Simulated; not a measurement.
# Shell filling in a parabolic well with ω = 3.85 hartree*, N = 35 to 38

Aim: add electrons one at a time to a parabolic well with ω = 3.85 hartree*, try the lowest free levels for each, keep the configuration of least energy, and see where shells close.

Program: a radial solver, version 2. Model: non-relativistic spin-polarised Kohn-Sham, LDA (Slater exchange, Perdew-Wang correlation), spherically averaged shells. All values are calculated.

## (1) What is given

| Quantity | Value |
| --- | --- |
| well | a parabolic well with ω = 3.85 hartree* |
| functional | LDA (Slater exchange, Perdew-Wang correlation) |
| levels | named by radial order: 1s, 1p, 1d, 2s, 1f and so on |
| units | effective atomic units, hartree* and bohr* |
| configuration carried in | 1s2 1p6 1d10 2s2 1f14 (N = 34, energy 936.485034) |

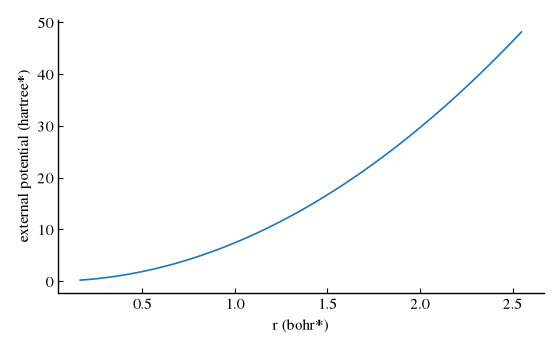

The external potential that the electrons feel.

Each count now gets its runs.

## (2) Electron number 35

Next run: add 2p up. Settings:

```ini
kind = parabolic
xc = PW
omega = 3.85  # hartree
z = 0  # e
electrons = 35
background = 0  # e
configuration = 1s2 1p6 1d10 2s2 1f14 2p(up 1, down 0)
```

Launch:

```console
$ python run_model.py task.json out
```

task.json names the series; the program runs every candidate in turn, and a move starts from the lowest state found so far. In the records, mag is the spin moment and err the last SCF error; their hartree and bohr are effective units.

The program writes no log. Results of the run, from its result record (rounded, main fields):

```text
{
  "status": "converged",
  "energy_total [hartree]": 979.780617,
  "energy_kinetic [hartree]": 159.4107,
  "energy_external [hartree]": 380.314,
  "energy_hartree [hartree]": 473.9008,
  "energy_xc [hartree]": -33.84489,
  "energy_background [hartree]": 0.0,
  "orbitals [level, occupation, hartree, mean radius in bohr]": [
    ["1s up", 1, 36.3665, 0.771016],
    ["1p up", 3, 38.5218, 0.999031],
    ["1d up", 5, 40.804, 1.16396],
    ["2s up", 1, 41.0153, 1.04457],
    ["1f up", 7, 43.2236, 1.29381],
    ["2p up", 1, 43.6258, 1.16947],
    ["1s down", 1, 36.4018, 0.773857],
    ["1p down", 3, 38.5422, 1.00054],
    ["1d down", 5, 40.8181, 1.16416],
    ["2s down", 1, 41.0457, 1.0427],
    ["1f down", 7, 43.2372, 1.29346]
  ],
  "r2_mean [bohr^2]": 1.466165,
  "mag [bohr magneton]": 1,
  "err": 2e-09
}
```

Next run: add 1g up. Changed: configuration = 1s2 1p6 1d10 2s2 1f14 1g(up 1, down 0).

Result:

```text
{
  "status": "converged",
  "energy_total [hartree]": 981.95242,
  "energy_kinetic [hartree]": 161.2818,
  "energy_external [hartree]": 381.662,
  "energy_hartree [hartree]": 472.8708,
  "energy_xc [hartree]": -33.86212,
  "energy_background [hartree]": 0.0,
  "orbitals [level, occupation, hartree, mean radius in bohr]": [
    ["1s up", 1, 36.2841, 0.763928],
    ["1p up", 3, 38.477, 0.994557],
    ["1d up", 5, 40.7787, 1.16119],
    ["2s up", 1, 40.9567, 1.04428],
    ["1f up", 7, 43.2095, 1.2921],
    ["1g up", 1, 45.772, 1.40129],
    ["1s down", 1, 36.2902, 0.762855],
    ["1p down", 3, 38.4892, 0.993477],
    ["1d down", 5, 40.7957, 1.16038],
    ["2s down", 1, 40.9715, 1.04429],
    ["1f down", 7, 43.2297, 1.29161]
  ],
  "r2_mean [bohr^2]": 1.471361,
  "mag [bohr magneton]": 1,
  "err": 1.4e-09
}
```

Next run: move 1f down to 2p up. Changed: configuration = 1s2 1p6 1d10 2s2 1f(up 7, down 6) 2p(up 2, down 0).

Result:

```text
{
  "status": "converged",
  "energy_total [hartree]": 980.169258,
  "energy_kinetic [hartree]": 159.4352,
  "energy_external [hartree]": 380.4495,
  "energy_hartree [hartree]": 474.0898,
  "energy_xc [hartree]": -33.8052,
  "energy_background [hartree]": 0.0,
  "orbitals [level, occupation, hartree, mean radius in bohr]": [
    ["1s up", 1, 36.4057, 0.778506],
    ["1p up", 3, 38.5225, 1.00328],
    ["1d up", 5, 40.7865, 1.1661],
    ["2s up", 1, 41.0368, 1.0439],
    ["1f up", 7, 43.1977, 1.29471],
    ["2p up", 2, 43.6344, 1.1698],
    ["1s down", 1, 36.484, 0.782785],
    ["1p down", 3, 38.5791, 1.0054],
    ["1d down", 5, 40.8344, 1.16622],
    ["2s down", 1, 41.1106, 1.04087],
    ["1f down", 6, 43.2455, 1.29409]
  ],
  "r2_mean [bohr^2]": 1.466687,
  "mag [bohr magneton]": 3,
  "err": 2.5e-10
}
```

Next run: move 1f down to 2p down. Changed: configuration = 1s2 1p6 1d10 2s2 1f(up 7, down 6) 2p(up 1, down 1).

Result:

```text
{
  "status": "converged",
  "energy_total [hartree]": 980.214909,
  "energy_kinetic [hartree]": 159.426,
  "energy_external [hartree]": 380.4633,
  "energy_hartree [hartree]": 474.0838,
  "energy_xc [hartree]": -33.75826,
  "energy_background [hartree]": 0.0,
  "orbitals [level, occupation, hartree, mean radius in bohr]": [
    ["1s up", 1, 36.4376, 0.781073],
    ["1p up", 3, 38.5413, 1.00463],
    ["1d up", 5, 40.7997, 1.16628],
    ["2s up", 1, 41.0648, 1.0422],
    ["1f up", 7, 43.2104, 1.29439],
    ["2p up", 1, 43.6648, 1.17008],
    ["1s down", 1, 36.4487, 0.779926],
    ["1p down", 3, 38.5583, 1.00393],
    ["1d down", 5, 40.8197, 1.16604],
    ["2s down", 1, 41.0791, 1.04277],
    ["1f down", 6, 43.2313, 1.29447],
    ["2p down", 1, 43.6783, 1.17046]
  ],
  "r2_mean [bohr^2]": 1.466741,
  "mag [bohr magneton]": 1,
  "err": 1.8e-09
}
```

| candidate | configuration | above the lowest (hartree*) |
| --- | --- | --- |
| add 2p up | 1s2 1p6 1d10 2s2 1f14 2p(up 1, down 0) | lowest |
| add 1g up | 1s2 1p6 1d10 2s2 1f14 1g(up 1, down 0) | 2.17 |
| move 1f down to 2p up | 1s2 1p6 1d10 2s2 1f(up 7, down 6) 2p(up 2, down 0) | 0.389 |
| move 1f down to 2p down | 1s2 1p6 1d10 2s2 1f(up 7, down 6) 2p(up 1, down 1) | 0.434 |

Kept: 1s2 1p6 1d10 2s2 1f14 2p(up 1, down 0).

## (3) Electron number 36

Next run: add 2p up. Settings:

```ini
kind = parabolic
xc = PW
omega = 3.85  # hartree
z = 0  # e
electrons = 36
background = 0  # e
configuration = 1s2 1p6 1d10 2s2 1f14 2p(up 2, down 0)
```

The program writes no log. Results of the run, from its result record (rounded, main fields):

```text
{
  "status": "converged",
  "energy_total [hartree]": 1023.73638,
  "energy_kinetic [hartree]": 163.9692,
  "energy_external [hartree]": 396.5016,
  "energy_hartree [hartree]": 498.1333,
  "energy_xc [hartree]": -34.86777,
  "energy_background [hartree]": 0.0,
  "orbitals [level, occupation, hartree, mean radius in bohr]": [
    ["1s up", 1, 37.1101, 0.779656],
    ["1p up", 3, 39.2198, 1.00644],
    ["1d up", 5, 41.4693, 1.17057],
    ["2s up", 1, 41.7054, 1.04856],
    ["1f up", 7, 43.8621, 1.29987],
    ["2p up", 2, 44.2855, 1.17378],
    ["1s down", 1, 37.177, 0.785148],
    ["1p down", 3, 39.259, 1.00933],
    ["1d down", 5, 41.4967, 1.17096],
    ["2s down", 1, 41.7641, 1.04496],
    ["1f down", 7, 43.8883, 1.2992]
  ],
  "r2_mean [bohr^2]": 1.48611,
  "mag [bohr magneton]": 2,
  "err": 2.9e-10
}
```

Next run: add 2p down. Changed: configuration = 1s2 1p6 1d10 2s2 1f14 2p(up 1, down 1).

Result:

```text
{
  "status": "converged",
  "energy_total [hartree]": 1023.76813,
  "energy_kinetic [hartree]": 163.9614,
  "energy_external [hartree]": 396.5107,
  "energy_hartree [hartree]": 498.1306,
  "energy_xc [hartree]": -34.8346,
  "energy_background [hartree]": 0.0,
  "orbitals [level, occupation, hartree, mean radius in bohr]": [
    ["1s up", 1, 37.1422, 0.782256],
    ["1p up", 3, 39.2387, 1.00782],
    ["1d up", 5, 41.4826, 1.17076],
    ["2s up", 1, 41.7334, 1.04684],
    ["1f up", 7, 43.8748, 1.29955],
    ["2p up", 1, 44.3159, 1.17407],
    ["1s down", 1, 37.1422, 0.782256],
    ["1p down", 3, 39.2387, 1.00782],
    ["1d down", 5, 41.4826, 1.17076],
    ["2s down", 1, 41.7334, 1.04684],
    ["1f down", 7, 43.8748, 1.29955],
    ["2p down", 1, 44.3159, 1.17407]
  ],
  "r2_mean [bohr^2]": 1.486144,
  "mag [bohr magneton]": 0,
  "err": 1.1e-09
}
```

Next run: add 1g up. Changed: configuration = 1s2 1p6 1d10 2s2 1f14 2p(up 1, down 0) 1g(up 1, down 0).

Result:

```text
{
  "status": "converged",
  "energy_total [hartree]": 1025.86418,
  "energy_kinetic [hartree]": 165.833,
  "energy_external [hartree]": 397.8326,
  "energy_hartree [hartree]": 497.0697,
  "energy_xc [hartree]": -34.87115,
  "energy_background [hartree]": 0.0,
  "orbitals [level, occupation, hartree, mean radius in bohr]": [
    ["1s up", 1, 37.027, 0.772225],
    ["1p up", 3, 39.175, 1.00178],
    ["1d up", 5, 41.4444, 1.16773],
    ["2s up", 1, 41.6457, 1.04842],
    ["1f up", 7, 43.8483, 1.29814],
    ["2p up", 1, 44.2409, 1.17291],
    ["1g up", 1, 46.3873, 1.40693],
    ["1s down", 1, 37.0684, 0.774005],
    ["1p down", 3, 39.2073, 1.00227],
    ["1d down", 5, 41.475, 1.16718],
    ["2s down", 1, 41.6901, 1.04662],
    ["1f down", 7, 43.8813, 1.29735]
  ],
  "r2_mean [bohr^2]": 1.491099,
  "mag [bohr magneton]": 2,
  "err": 5.7e-10
}
```

Next run: move 2p up to 2p down: the same state as a run above.

Next run: move 1f down to 2p up. Changed: configuration = 1s2 1p6 1d10 2s2 1f(up 7, down 6) 2p(up 3, down 0).

Result:

```text
{
  "status": "converged",
  "energy_total [hartree]": 1024.13457,
  "energy_kinetic [hartree]": 163.9955,
  "energy_external [hartree]": 396.6402,
  "energy_hartree [hartree]": 498.3545,
  "energy_xc [hartree]": -34.85564,
  "energy_background [hartree]": 0.0,
  "orbitals [level, occupation, hartree, mean radius in bohr]": [
    ["1s up", 1, 37.1504, 0.787426],
    ["1p up", 3, 39.2213, 1.01082],
    ["1d up", 5, 41.4524, 1.17273],
    ["2s up", 1, 41.7288, 1.04773],
    ["1f up", 7, 43.8368, 1.30076],
    ["2p up", 3, 44.296, 1.17415],
    ["1s down", 1, 37.2574, 0.794172],
    ["1p down", 3, 39.2952, 1.01419],
    ["1d down", 5, 41.5129, 1.17303],
    ["2s down", 1, 41.8292, 1.04311],
    ["1f down", 6, 43.8966, 1.29986]
  ],
  "r2_mean [bohr^2]": 1.486629,
  "mag [bohr magneton]": 4,
  "err": 2.1e-10
}
```

Next run: move 1f down to 2p down. Changed: configuration = 1s2 1p6 1d10 2s2 1f(up 7, down 6) 2p(up 2, down 1).

Result:

```text
{
  "status": "converged",
  "energy_total [hartree]": 1024.20957,
  "energy_kinetic [hartree]": 163.9795,
  "energy_external [hartree]": 396.6625,
  "energy_hartree [hartree]": 498.3458,
  "energy_xc [hartree]": -34.77815,
  "energy_background [hartree]": 0.0,
  "orbitals [level, occupation, hartree, mean radius in bohr]": [
    ["1s up", 1, 37.1797, 0.789804],
    ["1p up", 3, 39.2388, 1.01207],
    ["1d up", 5, 41.4649, 1.17291],
    ["2s up", 1, 41.7548, 1.04615],
    ["1f up", 7, 43.8488, 1.30046],
    ["2p up", 2, 44.3243, 1.17441],
    ["1s down", 1, 37.2226, 0.79126],
    ["1p down", 3, 39.2746, 1.01272],
    ["1d down", 5, 41.4981, 1.17286],
    ["2s down", 1, 41.7973, 1.04502],
    ["1f down", 6, 43.8823, 1.30023],
    ["2p down", 1, 44.3682, 1.1751]
  ],
  "r2_mean [bohr^2]": 1.486713,
  "mag [bohr magneton]": 2,
  "err": 2.7e-10
}
```

| candidate | configuration | above the lowest (hartree*) |
| --- | --- | --- |
| add 2p up | 1s2 1p6 1d10 2s2 1f14 2p(up 2, down 0) | lowest |
| add 2p down | 1s2 1p6 1d10 2s2 1f14 2p(up 1, down 1) | 0.0318 |
| add 1g up | 1s2 1p6 1d10 2s2 1f14 2p(up 1, down 0) 1g(up 1, down 0) | 2.13 |
| move 2p up to 2p down | 1s2 1p6 1d10 2s2 1f14 2p(up 1, down 1) | 0.0318 |
| move 1f down to 2p up | 1s2 1p6 1d10 2s2 1f(up 7, down 6) 2p(up 3, down 0) | 0.398 |
| move 1f down to 2p down | 1s2 1p6 1d10 2s2 1f(up 7, down 6) 2p(up 2, down 1) | 0.473 |

Lowest: 1s2 1p6 1d10 2s2 1f14 2p(up 2, down 0).

From the same record, its empty bound levels (hartree) and its density (bohr, e/bohr³):

```text
empty: [["1g up", 46.395], ["2d up", 46.993], ["3s up", 47.224], ["2p down", 44.349], ["1g down", 46.423], ["2d down", 47.043], ["3s down", 47.271]]
r: [0.04876, 0.1713, 0.2938, 0.4164, 0.5389, 0.6614, 0.784, 0.9065, 1.029, 1.152, 1.274, 1.397, 1.519, 1.642, 1.764, 1.887, 2.009, 2.132, 2.254, 2.377]
n: [3.025, 2.978, 2.879, 2.747, 2.632, 2.59, 2.63, 2.683, 2.636, 2.399, 1.973, 1.436, 0.9197, 0.5108, 0.2473, 0.1029, 0.03739, 0.01165, 0.003176, 0.0007436]
```

(Continued in part 2 of 2.)
